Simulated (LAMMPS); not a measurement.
# From melt to solid: amorphous 68Al₂O₃–32CaO (mol %)

113 atoms are held at 4000 K as a melt and then, over the shaded 74 ps, cooled to 300 K at 50 K/ps at fixed volume, with the pair potential of Pedone and co-workers (2006) in LAMMPS; after 10 ps more at zero pressure the cell has 3.24 g/cm³. Dots are single snapshots, and so few atoms make the temperature jump about.

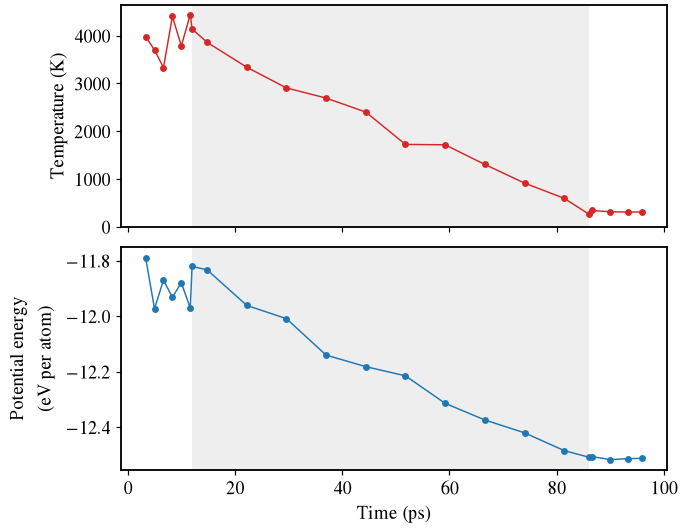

From the melt to the end the potential energy falls by 0.61 eV per atom. Atoms that swing about fixed places lose 3/2 k_B of it for each kelvin, 0.47 eV from the mean 3968 K of the melt to 312 K; the other 0.14 eV goes with the change of structure, and with the wider swings of a melt. 50 K/ps is 5 × 10¹³ K/s, far faster than a real melt is cooled.

Unless a measurement is named, the values are calculated.

The run (LAMMPS, preparing the cell, Ca9Al38O66, 113 atoms) took 22 s on 1 thread of Arm Neoverse V2, shared host.
